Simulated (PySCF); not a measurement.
**C4H6NO− (SMILES CC1([O-])C=NC1): levels of theory compared**

Wanted: a comparison of 4 runs (HF/3-21G, CAM-B3LYP/STO-3G, B3LYP/6-31G*, BP86/def2-SVP) of C4H6NO−. The job is set up through a Python script.

The results are computed with PySCF 2.14.0.

**1. The molecule**

C4H6NO− has 12 atoms, charge -1, and is taken as a singlet. SMILES: `CC1([O-])C=NC1`. The coordinates come from a GFN2-xTB relaxation.

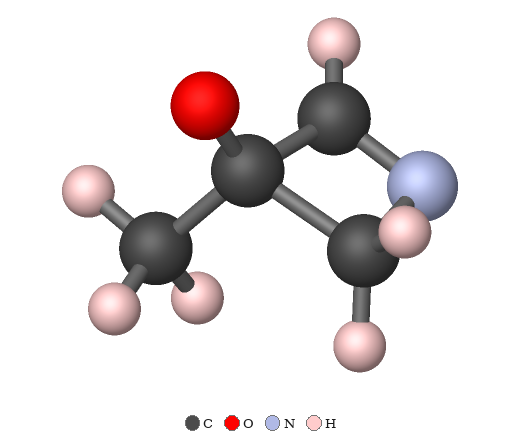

The structure, seen from a chosen angle (carbon dark grey, oxygen red, nitrogen light blue, hydrogen pink).

**2. Energy and gradient at HF/3-21G (run 1)**

job.py

```python
from pyscf import gto, scf

mol = gto.Mole()
mol.atom = '''
C     -0.411960    -0.075350     1.355500
C      0.578950    -0.201180     0.137810
O      1.696970    -0.797140     0.386720
C      0.558870     1.138160    -0.627070
N     -0.172560     0.796090    -1.623510
C     -0.295580    -0.602160    -1.171340
H     -0.681000    -1.074560     1.694750
H     -1.314430     0.474930     1.085050
H      0.096220     0.442640     2.168230
H      1.038690     2.109700    -0.516030
H     -1.332690    -0.932990    -1.051390
H      0.238530    -1.278150    -1.838730
'''
mol.max_memory = 1860
mol.basis = '3-21g'
mol.charge = -1
mol.verbose = 4
mol.build()

mf = scf.RHF(mol)
mf.conv_tol = 1e-10
mf.kernel()
if not mf.converged:
    mf = mf.newton().run(mf.mo_coeff, mf.mo_occ)

e_final = mf.e_tot
print('E = %.10f Eh' % e_final)
grad = mf.nuc_grad_method().kernel()
dip = mf.dip_moment()
pop, q = mf.mulliken_pop()
```

Run with:

```
$ OMP_NUM_THREADS=1 python job.py
```

Output:

```text
PySCF version 2.14.0

[... 72 lines left out ...]
converged SCF energy = -282.548196402191
[... 13 lines left out ...]
WARN: System has nonzero charge -1; the dipole moment is origin-dependent.
[... 2 lines left out ...]
Dipole moment(X, Y, Z, Debye): -4.26960,  1.38923,  1.36929
[... 79 lines left out ...]
charge of   11H =      0.18277
```

It took 4.5 s on 1 thread of Intel Xeon at 2.70GHz, shared host; peak memory 0.14 GiB.

**3. Energy and forces at CAM-B3LYP/STO-3G (run 2)**

start.xyz

```xyz
12
C4H6NO
C     -0.411960    -0.075350     1.355500
C      0.578950    -0.201180     0.137810
O      1.696970    -0.797140     0.386720
C      0.558870     1.138160    -0.627070
N     -0.172560     0.796090    -1.623510
C     -0.295580    -0.602160    -1.171340
H     -0.681000    -1.074560     1.694750
H     -1.314430     0.474930     1.085050
H      0.096220     0.442640     2.168230
H      1.038690     2.109700    -0.516030
H     -1.332690    -0.932990    -1.051390
H      0.238530    -1.278150    -1.838730
```

job.py

```python
import pyscf.grad
from pyscf import gto, dft

mol = gto.Mole()
mol.atom = 'start.xyz'
mol.basis = 'sto-3g'
mol.verbose = 3
mol.max_memory = 1860
mol.charge = -1
mol.build()

mf = dft.RKS(mol, xc='cam-b3lyp')
mf.grids.level = 5
mf.conv_tol = 1e-10
mf.kernel()
if not mf.converged:
    mf = mf.newton().run(mf.mo_coeff, mf.mo_occ)

energy = mf.e_tot
print('E(%s) = %.9f' % ('CAM-B3LYP', energy))
grad = mf.Gradients().kernel()
dip = mf.dip_moment()
pop, q = mf.mulliken_pop()
```

Run with:

```
$ OMP_NUM_THREADS=1 python job.py
```

Output:

```text
converged SCF energy = -281.949074717387
E(CAM-B3LYP) = -281.949074717
--------------- RKS gradients ---------------
         x                y                z
0 C     0.0186739486    -0.0043205561    -0.0122343578
1 C    -0.0504920755     0.0384356474    -0.0342686928
2 O    -0.0186677919     0.0110026807    -0.0044831708
[... 8 lines of this table left out ...]
11 H    -0.0025847608     0.0069274260     0.0064050596
----------------------------------------------

WARN: System has nonzero charge -1; the dipole moment is origin-dependent.
[... 2 lines left out ...]
Dipole moment(X, Y, Z, Debye): -3.49436,  0.84512,  1.33858
[... 49 lines left out ...]
charge of   11H =      0.02982
```

It took 43 s on 1 thread of Intel Xeon at 2.70GHz, shared host; peak memory 0.42 GiB.

Run 3 isn't shown in full; the table further down has it.

**4. Energy and gradient at BP86/def2-SVP (run 4)**

start.xyz is that of step 3.

input.py

```python
from pyscf import gto, dft

system = gto.Mole()
system.atom = 'start.xyz'
system.verbose = 4
system.basis = 'def2-svp'
system.spin = 0
system.charge = -1
system.max_memory = 1860
system.build()

mf = dft.RKS(system, xc='bp86')
mf.grids.level = 5
mf.conv_tol = 1e-10
mf.kernel()
if not mf.converged:
    mf = mf.newton().run(mf.mo_coeff, mf.mo_occ)

e_final = mf.e_tot
print(f'total energy: {e_final:.8f} hartree')
grad = mf.nuc_grad_method().kernel()
dip = mf.dip_moment()
pop, q = mf.mulliken_pop()
```

Run with:

```
$ OMP_NUM_THREADS=1 python input.py
```

Output:

```text
PySCF version 2.14.0

[... 91 lines left out ...]
converged SCF energy = -285.730689879633
total energy: -285.73068988 hartree
[... 13 lines left out ...]
WARN: System has nonzero charge -1; the dipole moment is origin-dependent.
[... 2 lines left out ...]
Dipole moment(X, Y, Z, Debye): -3.56923,  1.03172,  1.08520
[... 127 lines left out ...]
charge of   11H =     -0.05727
```

Wall time 1.7 min (1 thread of Intel Xeon at 2.70GHz, shared host); peak memory 1.2 GiB.

**5. Overview of the runs**

```csv
run,level,integration grid,energy (Eh),HOMO energy (eV),LUMO energy (eV),HOMO–LUMO gap (eV),wall time
1,HF/3-21G,–,-282.548196,-2.34,9.89,12.23,4.5 s
2,CAM-B3LYP/STO-3G,5,-281.949075,4.78,10.78,6.00,43 s
3,B3LYP/6-31G* (spherical functions),5,-285.926890,1.11,5.30,4.19,91 s
4,BP86/def2-SVP,5,-285.730690,1.85,4.06,2.22,1.7 min
```

**6. Results**

| quantity | value |
| --- | --- |
| run 4: total energy | -285.73069 Eh |
| run 4: HOMO energy | 1.85 eV |
| run 4: LUMO energy | 4.06 eV |
| run 4: HOMO–LUMO gap (to an unbound level, set by the basis) | 2.22 eV |
| run 4: largest force on an atom | 2.160 eV/Å |

The HOMO–LUMO gap runs from 2.22 eV (BP86/def2-SVP) to 12.23 eV (HF/3-21G). The two ends differ in method and basis. The empty levels of an anion lie above zero and hang on the basis. Totals of different functionals can't be ranked against each other. In runs 2, 3, 4 the HOMO lies above zero, so the outermost electron may be held by the basis alone. In run 2 the basis is minimal, so the values are rough. All runs together took 4 min, the longest 1.7 min.
